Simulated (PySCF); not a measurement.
## Electronic structure of C₄H₉FSi₂ (SMILES C[SiH2][C@H](F)C#C[SiH3]) in real space

```xyz
16

C    -2.1521    1.0755   -0.2047
Si   -1.9337   -0.6149    0.6229
C    -0.4913   -1.5236   -0.2991
F    -0.3180   -2.7724    0.3025
C     0.7354   -0.7686   -0.2452
C     1.7537   -0.1285   -0.1516
Si    3.3123    0.8509   -0.0381
H    -2.4482    0.9810   -1.2462
H    -1.2291    1.6487   -0.1762
H    -2.9177    1.6549    0.3013
H    -1.5470   -0.4909    2.0293
H    -3.1186   -1.4659    0.4708
H    -0.7466   -1.7379   -1.3452
H     3.0075    2.1138    0.6438
H     3.7935    1.1134   -1.3976
H     4.2922    0.0733    0.7218
```

Geometry: GFN2-xTB.

All numbers below come from PBE0/pcSseg-1, SCF density, gas phase, non-relativistic (PySCF 2.14.0).

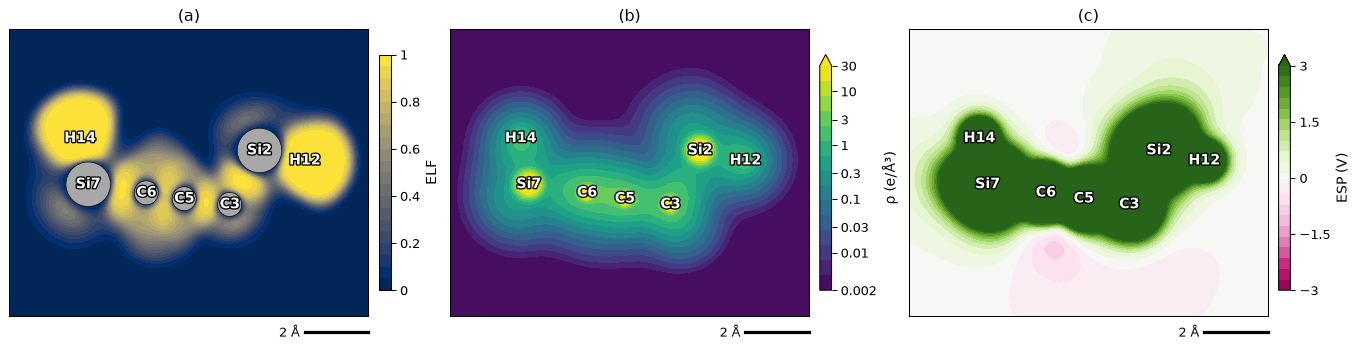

Figure 1. (a) ELF; (b) electron density; (c) electrostatic potential on the plane of atoms Si2, C3 and C5. Grey discs cover the atomic cores in the ELF map.

Question: Read the bonding off the picture.

Answer: Atoms in the plane: Si, C and H. C–C (1.21 Å): ρ is about 2.7 e/Å³ halfway; the ELF peaks at about 0.85 between the atoms (a short, multiple covalent bond). C–Si (1.84 Å): the density is about 0.93 e/Å³ at the midpoint; the ELF peaks at about 0.95 between the atoms; a shared electron pair. C–Si (1.94 Å): ρ is about 0.89 e/Å³ halfway; the ELF peaks at about 1 between the atoms (localised, covalent bonding). Si–H (1.47 Å): the density is about 0.81 e/Å³ at the midpoint; the ELF climbs to about 1 towards the hydrogen, as it does in any bond to H. In this plane, outside the dense part of the molecule, the potential is most negative (−0.8 V) near C6.

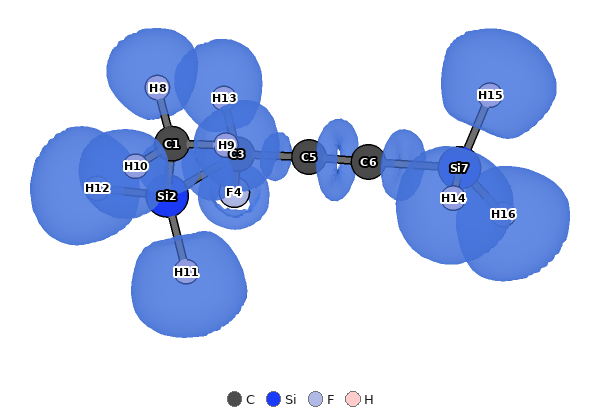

Figure 2. Isosurface of the electron localisation function at 0.85 (blue), seen from one side. Only the valence region is drawn (cores and ρ < 0.01 e/Å³ removed).

Question: What do the ELF domains correspond to?

Answer: The surface consists of two regions between bonded C–C atoms (shared pairs), three regions between bonded C–Si atoms (shared pairs), nine regions around hydrogen nuclei and one region wrapped around F (its lone pairs, merged into a ring or cap).


 C–F (1.40 Å): the ELF peaks at about 0.85 between the atoms (a polar covalent bond).

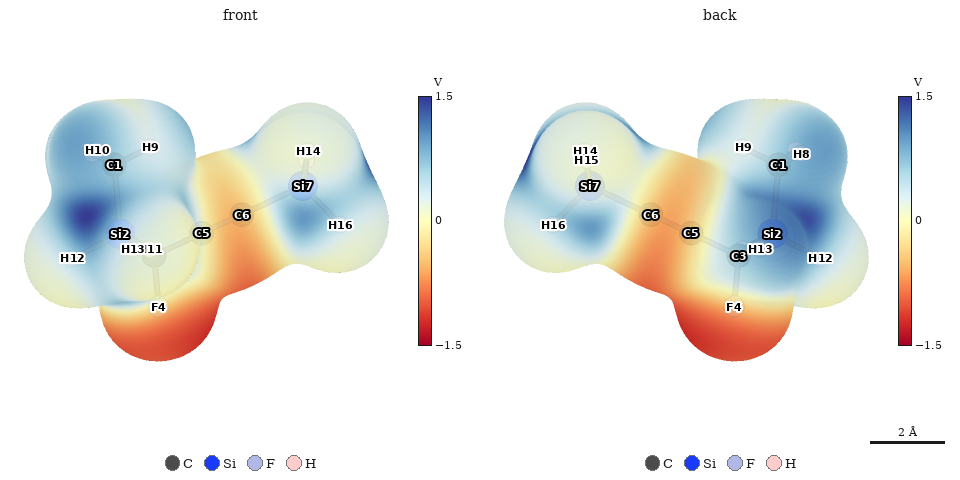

Figure 3. The electrostatic potential painted on the density surface at 0.002 e/bohr³, seen from the front and from behind; the colour scale runs from red (negative) to blue (positive).

Question: Describe the electrostatic potential map.

Answer: The most negative region (about −1.2 V) lies over F4, the most positive (about +1.4 V) over Si2 and Si7.

The PBE0/pcSseg-1 NMR shielding run behind this (16 atoms in its input) took 39 s on one thread of Arm Neoverse V1, with a peak memory of 0.81 GiB. The host was shared with other jobs.
